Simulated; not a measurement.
# Bands of MoGe₂N₄ monolayer along high-symmetry lines in an electric field

MoGe₂N₄ monolayer; a = 2.985 Å in the plane. An r²SCAN calculation by the program (a plane-wave cutoff of 500 eV and 18 × 18 × 1 k-points). The field stands at right angles to the layer. Each panel has its zero at its own valence-band top.

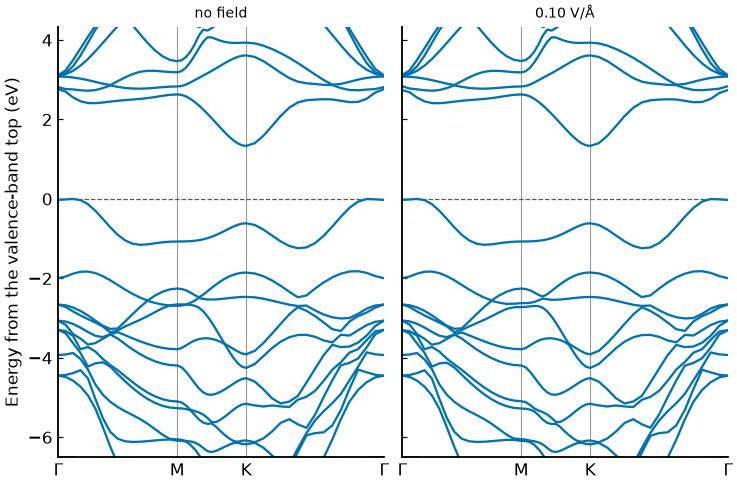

| field | gap on the path (eV) | smallest vertical gap (eV) | valence top | conduction bottom |
| --- | --- | --- | --- | --- |
| no field | 1.33 | 1.95 | between Γ and M (about 12 % of the way from Γ) | K |
| 0.10 V/Å | 1.33 | 1.95 | between Γ and M (about 12 % of the way from Γ) | K |

The gap on this path changes by less than 0.01 eV. The run leaves out spin–orbit coupling, which splits some of these bands by up to a few tenths of an eV.

Run times and hardware (r2SCAN-D4, Ge2MoN4, 7 atoms, k-mesh 18×18×1, cutoff 500 eV), all on 8 threads of Intel Xeon Platinum 8581C at 2.30GHz (Emerald Rapids), shared host:

| run | wall time |
| --- | --- |
| SCF, bands and DOS | 16 s |
| SCF and bands | 9.4 s |
